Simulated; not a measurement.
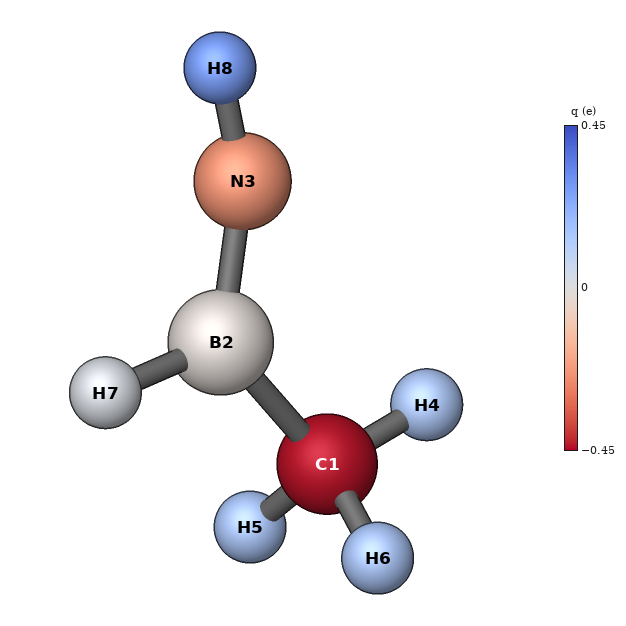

Atoms are coloured by their Mulliken charges. State: neutral, doublet. Computed geometry: PBE0-D4/def2-TZVP optimisation. No frequency run is at hand to confirm it as a minimum. Level of theory: UKS PBE0-D4/def2-TZVP.

Give the Mulliken charges atom by atom.

| atom | value (e) |
| --- | --- |
| C1 | −0.44 |
| B2 | −0.02 |
| N3 | −0.23 |
| H4 | 0.13 |
| H5 | 0.14 |
| H6 | 0.14 |
| H7 | 0.02 |
| H8 | 0.26 |

Mulliken values depend strongly on the basis set and can even reverse the polarity of a bond.

The PBE0-D4/def2-TZVP run behind this (8 atoms in its input) took 16 s (wall time) on 2 threads of Arm Neoverse V2. The host was shared with other jobs. The program was a development build.
